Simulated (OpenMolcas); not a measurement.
## SiN2H5OF (SMILES N[Si](N)(O)F): methods side by side

SiN2H5OF has 10 atoms, charge 0, and is taken as a singlet. SMILES: `N[Si](N)(O)F`. The shape is that of a PBE0-D4/def2-TZVP optimisation. This is one conformer, not always the lowest.

```xyz
10

N    -0.4158    1.4954   -0.0248
Si    0.0634   -0.0964   -0.2983
N    -0.4887   -1.0651    0.9778
O     1.6710    0.0226   -0.5851
F    -0.5539   -0.8271   -1.5866
H    -1.3283    1.7231    0.3273
H     0.0466    2.2720   -0.4641
H    -0.7412   -2.0271    0.8311
H    -0.2389   -0.8737    1.9325
H     2.0688   -0.6749   -1.1069
```

Each level gives the dipole moment (D). The values are calculated.

| level | kind | program | value (D) | CPU time |
| --- | --- | --- | --- | --- |
| SVWN5/cc-pVDZ | LDA | OpenMolcas | 1.20 | 52 s |
| M06-L/cc-pVDZ | meta-GGA | OpenMolcas | 1.21 | 82 s |
| TPSS/cc-pVDZ | meta-GGA | OpenMolcas | 1.15 | 86 s |
| r2SCAN/cc-pVDZ | meta-GGA | OpenMolcas | 1.19 | 81 s |
| B3LYP/cc-pVDZ | global hybrid | OpenMolcas | 1.19 | 66 s |
| BHLYP/cc-pVDZ | global hybrid | OpenMolcas | 1.25 | 57 s |
| M06-2X/cc-pVDZ | hybrid meta-GGA | OpenMolcas | 1.21 | 64 s |
| PBE0/cc-pVDZ | global hybrid | OpenMolcas | 1.22 | 60 s |

The values span 1.15 to 1.25 D. Magnitudes only. CPU times are rough (shared hosts).

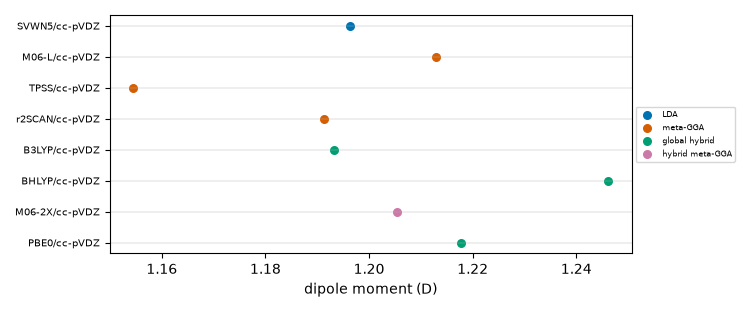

The values of the table, level by level.

Hardware for the timed runs behind this: one thread of AMD EPYC 7R43 (Zen 3). The machines were shared with other jobs.
